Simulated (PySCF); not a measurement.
# C$_{4}$H$_{6}$S: excited-state calculation

- system: C$_{4}$H$_{6}$S (2,3-dihydrothiophene), SMILES C1=CSCC1
- method: TDDFT CAM-B3LYP/def2-SVPD, vertical, gas phase, core orbitals frozen in the response (PySCF 2.14.0)

The geometry comes from this level: PBE0-D3(BJ)/def2-SVP.

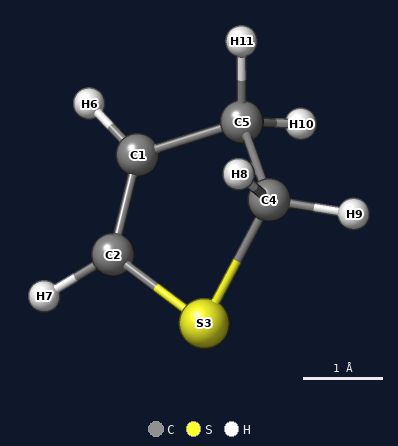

Figure 1. The structure as given in the input (ball-and-stick view, seen at a tilt; atoms are numbered from 1 in the order of the input). Bond lengths as drawn: C–C 1.34 to 1.53 Å, C–H 1.09 to 1.11 Å and C–S 1.76 to 1.83 Å.

**Input**
```
{"job": {"kind": "uv", "xc": "CAM-B3LYP", "basis": "def2-SVPD", "dynamic": true, "nstates": 6, "ntriplets": 0}, "charge": 0, "multiplicity": 1}
C      0.897314    -0.535589     0.184813
C      1.150944     0.522984    -0.593603
S     -0.270043     1.395417    -1.153564
C     -1.310110     0.473961     0.044232
C     -0.567034    -0.822812     0.373344
H      1.680585    -1.184184     0.583675
H      2.136355     0.862407    -0.918972
H     -1.421651     1.103823     0.940955
H     -2.304005     0.309464    -0.393220
H     -0.871715    -1.635801    -0.313907
H     -0.810946    -1.163894     1.392086
```

The first line tells a small driver script what to run in PySCF; the rest is the geometry in Å.

Launch command:
```bash
OMP_NUM_THREADS=1 python <driver script> task.json out
```

**Log**
```
coarse grid: 9688 points
cycle   1  E = -553.8058661636  dE =  6.868e-01  |g| = 2.170e-01  |ddm| = 4.814e+00
cycle   2  E = -553.8188239858  dE = -1.296e-02  |g| = 1.333e-01  |ddm| = 7.531e-01
cycle   3  E = -553.8229486475  dE = -4.125e-03  |g| = 4.485e-02  |ddm| = 2.593e-01
cycle   4  E = -553.8234138380  dE = -4.652e-04  |g| = 1.835e-02  |ddm| = 1.041e-01
cycle   5  E = -553.8235045602  dE = -9.072e-05  |g| = 4.671e-03  |ddm| = 4.023e-02
cycle   6  E = -553.8235107306  dE = -6.170e-06  |g| = 1.156e-03  |ddm| = 1.121e-02
final grid: 88816 points
cycle   7  E = -553.8932870789  dE = -2.122e-05  |g| = 2.517e-03  |ddm| = 5.579e-02
cycle   8  E = -553.8932871204  dE = -4.149e-08  |g| = 2.600e-03  |ddm| = 9.927e-03
cycle   9  E = -553.8932888950  dE = -1.775e-06  |g| = 1.789e-04  |ddm| = 5.074e-03
cycle  10  E = -553.8932889027  dE = -7.778e-09  |g| = 1.329e-04  |ddm| = 5.920e-04
cycle  11  E = -553.8932889071  dE = -4.320e-09  |g| = 3.027e-05  |ddm| = 2.423e-04
cycle  12  E = -553.8932889074  dE = -3.218e-10  |g| = 1.129e-05  |ddm| = 9.251e-05
```

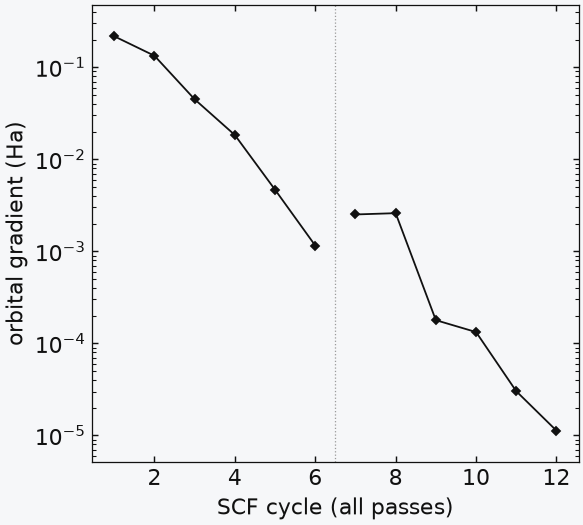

Figure 2. Convergence of the self-consistent field: orbital gradient against the SCF cycle. The dotted line marks the change from a coarse to the final integration grid. The first 6 cycles use a coarse grid, the final grid takes over at cycle 7, and the field converges after 12 cycles in all.

```
converged SCF energy = -553.8932889074

Static polarisability (au): isotropic 65.290, principal 50.745 66.863 78.262

Singlet excitations
state   eV       nm        f      main configurations
  1   4.8625    255.0   0.00634   H->L 0.60, H->L+1 0.15, H->L+8 0.08
  2   5.3882    230.1   0.11990   H->L+1 0.56, H->L 0.29, H->L+2 0.10
  3   5.6676    218.8   0.00950   H->L+2 0.76, H->L+1 0.19
  4   6.2460    198.5   0.02630   H->L+3 0.90
  5   6.4846    191.2   0.02849   H->L+4 0.95
  6   6.6148    187.4   0.00925   H->L+5 0.64, H->L+7 0.14
```

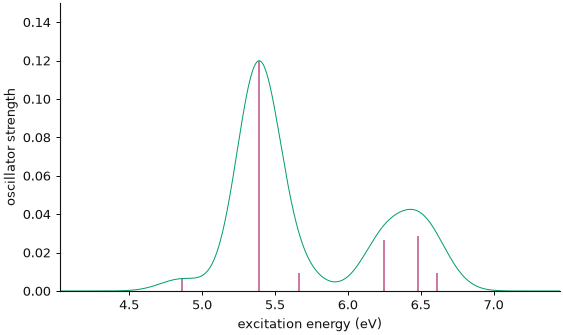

Figure 3. Computed excitations as sticks (degenerate states added up, dark ones marked on the axis), with a Gaussian envelope of 0.35 eV full width at half maximum, scaled to the tallest. Of the 6 states the lowest lies at 4.86 eV (f = 0.006); the strongest line is at 5.39 eV, or 230 nm (f = 0.120).

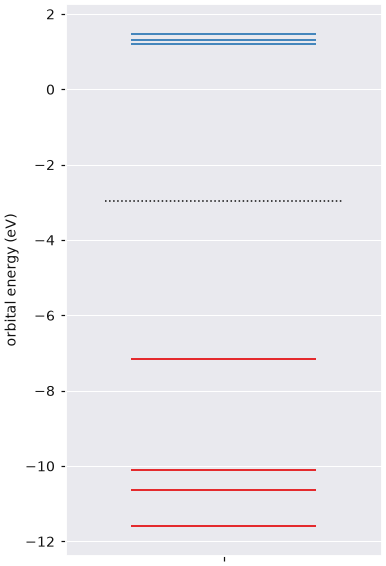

Figure 4. Orbital energies near the frontier; the dotted line parts filled from empty levels, and levels within 0.02 eV of each other stand side by side. Highest filled −7.15 eV, lowest empty 1.21 eV, 8.36 eV apart.

**Key numbers**

| quantity | value |
| --- | --- |
| outcome | converged |
| total energy | −553.893289 hartree |
| HOMO | −7.15 eV |
| LUMO | 1.21 eV |
| dipole moment | 1.66 D |
| mean polarisability | 65.29 a.u. |
| lowest excitation | 4.86 eV |
| hardware | 1 CPU thread, shared host |
| wall time | 27 s |
| peak memory | 0.72 GiB |

Hardware used: one thread of Arm Neoverse N1. The machine was shared with other jobs.
